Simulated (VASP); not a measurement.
**LiF in VASP: how settings move the PBE single point**

Aim: see what changed inputs do to the PBE single point of LiF built on the CsCl prototype, under +4.9 % biaxial strain in x and y, z held. This is a trial cell built on a prototype, not taken from a measured structure, and it needn't be the compound's ground state.

Code: VASP 6.6.1. PAW datasets, plane waves. Note: simulated data, non-magnetic, for a generated structure that need not be the stable one.

**1. The structure to begin with**

The cell comes from an earlier relaxation with r2SCAN in another program, then strained, with the atoms relaxed again. Some of the altered inputs switch spin polarisation on.

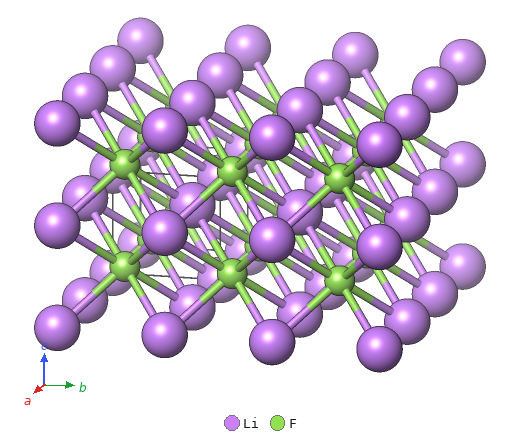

The cell seen slightly off an axis (lithium purple, fluorine green). 3×3×2 cells are drawn.

The structure in full:

```xyz
2
Lattice="2.6393 0.0000 0.0000 0.0000 2.6393 0.0000 0.0000 0.0000 2.5163" Properties=species:S:1:pos:R:3 pbc="T T T"
Li    0.0000    0.0000    0.0000
F     1.3197    1.3197    1.2581
```

**2. Reference**

File INCAR:

```
ENCUT = 520.000000
SIGMA = 0.020000
EDIFF = 1.00e-07
GGA = PE
PREC = Accurate
IBRION = -1
ISIF = 2
ISMEAR = -1
NBANDS = 12
NELM = 120
NSW = 0
LASPH = .TRUE.
LCHARG = .FALSE.
LWAVE = .FALSE.
LREAL = .FALSE.
```

File KPOINTS:

```
KPOINTS created by Atomic Simulation Environment
0
Gamma
10 10 10
0 0 0
```

File POSCAR:

```
Li F
 1.0000000000000000
     2.6393034816999998    0.0000000000000000    0.0000000000000000
     0.0000000000000000    2.6393034816999998    0.0000000000000000
     0.0000000000000000    0.0000000000000000    2.5162584438000000
 Li  F
   1   1
Cartesian
  0.0000000000000000  0.0000000000000000  0.0000000000000000
  1.3196517408499999  1.3196517408499999  1.2581292219000000
```

A file KPOINTS_OPT adds named points for the levels; it doesn't enter the self-consistent loop.

Potentials: the recommended PBE PAW datasets, 10 valence electrons.

On the command line:

```console
$ mpirun -np 1 vasp_std
```

The closing lines of the self-consistent loop in OSZICAR:

```text
DAV:  10    -0.902016352616E+01   -0.88478E-04   -0.13552E-04  3264   0.954E-02    0.810E-03
DAV:  11    -0.902016363188E+01   -0.10572E-06   -0.17822E-06  3892   0.117E-02    0.303E-03
DAV:  12    -0.902016361839E+01    0.13490E-07   -0.79822E-07  3508   0.764E-03
   1 F= -.90201636E+01 E0= -.90201636E+01  d E =-.131707E-13
```

Run time: 16 s. Hardware: 1 MPI rank of Intel Xeon Platinum 8488C, shared host; peak memory 0.13 GiB.

Values of the reference: energy (σ→0) -9.0202 eV, pressure -3.01 GPa, gap on the mesh 6.91 eV.

**3. Variant 1**

Changes to INCAR since step 2:

```diff
@@ -11,3 +11,2 @@
 NSW = 0
-LASPH = .TRUE.
 LCHARG = .FALSE.
@@ -15 +14,3 @@
 LREAL = .FALSE.
+BMIX = 0.5
+LASPH = .FALSE.
```

KPOINTS is that of step 2.

POSCAR is that of step 2.

On the command line:

```console
$ mpirun -np 1 vasp_std
```

Standard output, without the iteration lines:

```text
POSCAR found type information on POSCAR LiF
 POSCAR found :  2 types and       2 ions
 LDA part: xc-table for (Slater+PW92), standard interpolation
 POSCAR, INCAR and KPOINTS ok, starting setup
 FFT: planning ... GRIDC
 FFT: planning ... GRID_SOFT
 FFT: planning ... GRID
 WAVECAR not read
 entering main loop
```

OSZICAR:

```text
N       E                     dE             d eps       ncg     rms          rms(c)
DAV:   1     0.325555380109E+02    0.32556E+02   -0.53575E+03  3136   0.840E+02
DAV:   2    -0.842843230667E+01   -0.40984E+02   -0.39979E+02  3732   0.184E+02
DAV:   3    -0.956489448138E+01   -0.11365E+01   -0.11347E+01  3888   0.268E+01
DAV:   4    -0.957483547713E+01   -0.99410E-02   -0.99405E-02  3352   0.279E+00
DAV:   5    -0.957496995845E+01   -0.13448E-03   -0.13448E-03  3900   0.244E-01    0.452E+00
DAV:   6    -0.902936303220E+01    0.54561E+00   -0.30591E+00  3148   0.104E+01    0.159E+00
DAV:   7    -0.902133711260E+01    0.80259E-02   -0.35412E-02  3572   0.149E+00    0.838E-01
DAV:   8    -0.902015876122E+01    0.11784E-02   -0.14736E-02  3780   0.130E+00    0.105E-01
DAV:   9    -0.902008685903E+01    0.71902E-04   -0.56313E-04  3572   0.232E-01    0.365E-02
DAV:  10    -0.902014596619E+01   -0.59107E-04   -0.11345E-04  3296   0.833E-02    0.963E-03
DAV:  11    -0.902014533121E+01    0.63497E-06   -0.44910E-06  3656   0.184E-02    0.269E-03
DAV:  12    -0.902014520748E+01    0.12374E-06   -0.41178E-07  3472   0.567E-03    0.635E-04
DAV:  13    -0.902014523442E+01   -0.26942E-07   -0.25000E-07  3496   0.347E-03
   1 F= -.90201452E+01 E0= -.90201452E+01  d E =-.141112E-13
```

OUTCAR, selected sections:

```text
k-points           NKPTS =    126   k-points in BZ     NKDIM =    126   number of bands    NBANDS=     12

   NELECT =      10.0000    total number of electrons

   dimension x,y,z NGX =    20 NGY =   20 NGZ =   20
   dimension x,y,z NGXF=    40 NGYF=   40 NGZF=   40

  energy-cutoff  :      520.00
  volume of cell :       17.53
      direct lattice vectors                 reciprocal lattice vectors
     2.639303482  0.000000000  0.000000000     0.378887842  0.000000000  0.000000000
     0.000000000  2.639303482  0.000000000     0.000000000  0.378887842  0.000000000
     0.000000000  0.000000000  2.516258444     0.000000000  0.000000000  0.397415457

 k-points in reciprocal lattice and weights: KPOINTS created by Atomic Simulation Env
   0.00000000  0.00000000  0.00000000       0.001
   0.10000000  0.00000000  0.00000000       0.004
   0.20000000  0.00000000  0.00000000       0.004
   0.30000000  0.00000000  0.00000000       0.004
   0.40000000  0.00000000  0.00000000       0.004
   0.50000000  0.00000000  0.00000000       0.002
   0.10000000  0.10000000  0.00000000       0.004
   0.20000000  0.10000000  0.00000000       0.008
[... 118 more k-points ...]

 E-fermi :   0.5338

 k-point     1 :       0.0000    0.0000    0.0000
  band No.  band energies     occupation
      1     -43.1594      2.00000
      2     -20.8289      2.00000
      3      -0.9956      2.00000
      4      -0.9956      2.00000
      5      -0.5035      2.00000
      6       6.9223      0.00000
      7      17.7743      0.00000
      8      18.9791      0.00000
      9      19.7112      0.00000
     10      19.7112      0.00000
     11      21.0633      0.00000
     12      36.0125      0.00000

 k-point     2 :       0.1000    0.0000    0.0000
  band No.  band energies     occupation
      1     -43.1562      2.00000
      2     -20.7951      2.00000
      3      -1.3131      2.00000
      4      -0.9623      2.00000
      5      -0.4758      2.00000
      6       7.1693      0.00000
      7      16.5270      0.00000
      8      18.9178      0.00000
      9      19.6457      0.00000
     10      21.0363      0.00000
     11      21.7575      0.00000
     12      34.8750      0.00000

 k-point     3 :       0.2000    0.0000    0.0000
  band No.  band energies     occupation
      1     -43.1477      2.00000
      2     -20.7042      2.00000
      3      -2.0621      2.00000
      4      -0.8740      2.00000
      5      -0.4026      2.00000
      6       7.7274      0.00000
      7      14.9891      0.00000
      8      19.4625      0.00000
      9      19.5329      0.00000
     10      20.9555      0.00000
     11      24.8758      0.00000
     12      32.4437      0.00000

 k-point     4 :       0.3000    0.0000    0.0000
  band No.  band energies     occupation
      1     -43.1371      2.00000
      2     -20.5883      2.00000
      3      -2.8745      2.00000
      4      -0.7621      2.00000
      5      -0.3104      2.00000
      6       8.2775      0.00000
      7      13.8959      0.00000
      8      19.2102      0.00000
      9      20.6015      0.00000
     10      20.8321      0.00000
     11      28.3496      0.00000
     12      29.3965      0.00000

[... the tables of k-points 5 to 126 left out ...]

  Total       -0.7890288     -0.7890288      0.5905863      0.0000000     -0.0000000      0.0000000
  in kB      -72.1222905    -72.1222905     53.9833803      0.0000000     -0.0000000      0.0000000
  external PRESSURE =     -30.0870669 kB  Pullay stress =       0.0000000 kB

 POSITION                                       TOTAL-FORCE (eV/Angst)
 -----------------------------------------------------------------------------------
      0.00000      0.00000      0.00000         0.000000      0.000000      0.000000
      1.31965      1.31965      1.25813         0.000000      0.000000      0.000000
 -----------------------------------------------------------------------------------
    total drift:                                0.000000      0.000000      0.000000

  FREE ENERGIE OF THE ION-ELECTRON SYSTEM (eV)
  ---------------------------------------------------
  free  energy   TOTEN  =        -9.0201452344 eV

  energy  without entropy=       -9.0201452344  energy(sigma->0) =       -9.02014523
```

It took 15 s on 1 MPI rank of Intel Xeon Platinum 8488C, shared host; peak memory 0.13 GiB.

Changed: BMIX = 0.5, LASPH = .FALSE.. VASP runs to the end. Against the reference the energy moves by less than 0.1 meV/atom.

**4. Variant 2**

Changes to INCAR since step 2:

```diff
@@ -15 +15,3 @@
 LREAL = .FALSE.
+ISPIN = 2
+MAGMOM = -1 -1
```

KPOINTS is that of step 2.

POSCAR is that of step 2.

On the command line:

```console
$ mpirun -np 1 vasp_std
```

Standard output, without the iteration lines:

```text
POSCAR found type information on POSCAR LiF
 POSCAR found :  2 types and       2 ions
 LDA part: xc-table for (Slater+PW92), standard interpolation
 POSCAR, INCAR and KPOINTS ok, starting setup
 FFT: planning ... GRIDC
 FFT: planning ... GRID_SOFT
 FFT: planning ... GRID
 WAVECAR not read
 entering main loop
```

OSZICAR:

```text
N       E                     dE             d eps       ncg     rms          rms(c)
DAV:   1     0.332236737154E+02    0.33224E+02   -0.52918E+03  6280   0.841E+02
DAV:   2    -0.715916325115E+01   -0.40383E+02   -0.39378E+02  7540   0.185E+02
DAV:   3    -0.824696757540E+01   -0.10878E+01   -0.10862E+01  7704   0.262E+01
DAV:   4    -0.825662261091E+01   -0.96550E-02   -0.96545E-02  6768   0.270E+00
DAV:   5    -0.825675621755E+01   -0.13361E-03   -0.13361E-03  7636   0.242E-01    0.128E+01
DAV:   6    -0.877670678620E+01   -0.51995E+00   -0.31756E+00  6732   0.110E+01    0.534E+00
DAV:   7    -0.901137114582E+01   -0.23466E+00   -0.11701E-01  7544   0.275E+00    0.149E+00
DAV:   8    -0.901939648434E+01   -0.80253E-02   -0.17876E-02  7988   0.121E+00    0.595E-01
DAV:   9    -0.901802288547E+01    0.13736E-02   -0.85094E-03  7344   0.951E-01    0.184E-01
DAV:  10    -0.902001835319E+01   -0.19955E-02   -0.11425E-03  6672   0.384E-01    0.539E-02
DAV:  11    -0.902007956727E+01   -0.61214E-04   -0.16077E-04  6540   0.148E-01    0.331E-02
DAV:  12    -0.902016259641E+01   -0.83029E-04   -0.40942E-05  6544   0.676E-02    0.419E-03
DAV:  13    -0.902016348968E+01   -0.89327E-06   -0.15910E-06  7044   0.153E-02    0.160E-03
DAV:  14    -0.902016363124E+01   -0.14156E-06   -0.21286E-07  6636   0.555E-03    0.816E-04
DAV:  15    -0.902016365346E+01   -0.22221E-07   -0.67623E-08  6664   0.270E-03
   1 F= -.90201637E+01 E0= -.90201637E+01  d E =-.132479E-13  mag=     0.0000
```

OUTCAR, selected sections:

```text
k-points           NKPTS =    126   k-points in BZ     NKDIM =    126   number of bands    NBANDS=     12

   NELECT =      10.0000    total number of electrons

   dimension x,y,z NGX =    20 NGY =   20 NGZ =   20
   dimension x,y,z NGXF=    40 NGYF=   40 NGZF=   40

  energy-cutoff  :      520.00
  volume of cell :       17.53
      direct lattice vectors                 reciprocal lattice vectors
     2.639303482  0.000000000  0.000000000     0.378887842  0.000000000  0.000000000
     0.000000000  2.639303482  0.000000000     0.000000000  0.378887842  0.000000000
     0.000000000  0.000000000  2.516258444     0.000000000  0.000000000  0.397415457

 k-points in reciprocal lattice and weights: KPOINTS created by Atomic Simulation Env
   0.00000000  0.00000000  0.00000000       0.001
   0.10000000  0.00000000  0.00000000       0.004
   0.20000000  0.00000000  0.00000000       0.004
   0.30000000  0.00000000  0.00000000       0.004
   0.40000000  0.00000000  0.00000000       0.004
   0.50000000  0.00000000  0.00000000       0.002
   0.10000000  0.10000000  0.00000000       0.004
   0.20000000  0.10000000  0.00000000       0.008
[... 118 more k-points ...]

 E-fermi :   0.5337

 k-point     1 :       0.0000    0.0000    0.0000
  band No.  band energies     occupation
      1     -43.1593      1.00000
      2     -20.8289      1.00000
      3      -0.9950      1.00000
      4      -0.9950      1.00000
      5      -0.5048      1.00000
      6       6.9223      0.00000
      7      17.7743      0.00000
      8      18.9791      0.00000
      9      19.7114      0.00000
     10      19.7114      0.00000
     11      21.0631      0.00000
     12      36.0125      0.00000

 k-point     2 :       0.1000    0.0000    0.0000
  band No.  band energies     occupation
      1     -43.1561      1.00000
      2     -20.7951      1.00000
      3      -1.3125      1.00000
      4      -0.9618      1.00000
      5      -0.4771      1.00000
      6       7.1693      0.00000
      7      16.5271      0.00000
      8      18.9178      0.00000
      9      19.6459      0.00000
     10      21.0361      0.00000
     11      21.7576      0.00000
     12      34.8751      0.00000

 k-point     3 :       0.2000    0.0000    0.0000
  band No.  band energies     occupation
      1     -43.1476      1.00000
      2     -20.7043      1.00000
      3      -2.0616      1.00000
      4      -0.8734      1.00000
      5      -0.4039      1.00000
      6       7.7274      0.00000
      7      14.9893      0.00000
      8      19.4626      0.00000
      9      19.5330      0.00000
     10      20.9554      0.00000
     11      24.8758      0.00000
     12      32.4437      0.00000

 k-point     4 :       0.3000    0.0000    0.0000
  band No.  band energies     occupation
      1     -43.1370      1.00000
      2     -20.5883      1.00000
      3      -2.8741      1.00000
      4      -0.7615      1.00000
      5      -0.3117      1.00000
      6       8.2776      0.00000
      7      13.8962      0.00000
      8      19.2103      0.00000
      9      20.6015      0.00000
     10      20.8321      0.00000
     11      28.3496      0.00000
     12      29.3965      0.00000

[... the tables of k-points 5 to 126 left out ...]

  Total       -0.7884985     -0.7884985      0.5899793      0.0000000      0.0000000      0.0000000
  in kB      -72.0738167    -72.0738167     53.9278923      0.0000000      0.0000000      0.0000000
  external PRESSURE =     -30.0732470 kB  Pullay stress =       0.0000000 kB

 POSITION                                       TOTAL-FORCE (eV/Angst)
 -----------------------------------------------------------------------------------
      0.00000      0.00000      0.00000         0.000000      0.000000      0.000000
      1.31965      1.31965      1.25813         0.000000      0.000000      0.000000
 -----------------------------------------------------------------------------------
    total drift:                                0.000000      0.000000      0.000000

  FREE ENERGIE OF THE ION-ELECTRON SYSTEM (eV)
  ---------------------------------------------------
  free  energy   TOTEN  =        -9.0201636535 eV

  energy  without entropy=       -9.0201636535  energy(sigma->0) =       -9.02016365
```

Run time: 30 s. Hardware: 1 MPI rank of Intel Xeon Platinum 8488C, shared host; peak memory 0.15 GiB.

Changed: ISPIN = 2, MAGMOM = -1 -1. The run ends normally. Against the reference the energy moves by less than 0.1 meV/atom. The run starts with moments and ends with 0.00 μB a cell: no net moment is left.

(Continued in part 2 of 2.)
